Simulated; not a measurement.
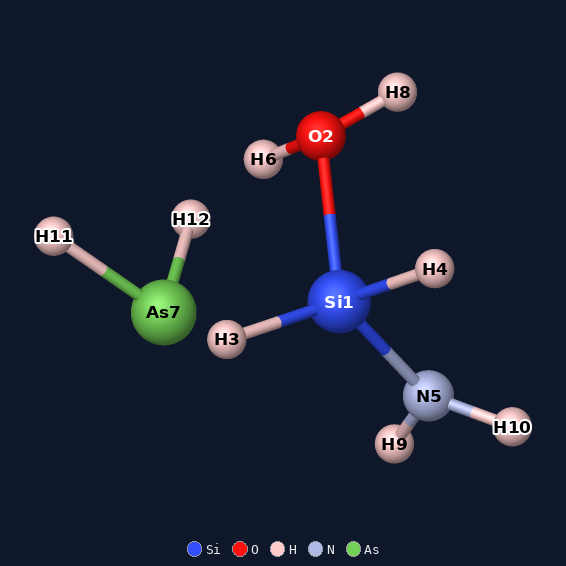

Sticks follow a distance rule. Harmonic vibrations computed with RKS PBE0-D4/def2-TZVP at a stationary point of the same level.

Q: Minimum or transition state?

A: A first-order saddle point: one imaginary frequency, 392i cm⁻¹.

Q: How many vibrational modes are there, and where do they lie?

A: 30 modes: 392i, 125, 149, 173, 227, 301, 346, 372, 417, 495, 508, 639, 675, 726, 790, 892, 926, 979, 985, 1036, 1330, 1562, 2141, 2168, 2209, 2243, 2313, 3598, 3709, 3754 cm⁻¹.

A run of the PBE0-D4/def2-TZVP vibrational analysis behind this (12 atoms in its input) needed 1.7 min of wall time on 8 threads of Arm Neoverse V1. The host was shared, so the time is rough. The program was a development build.
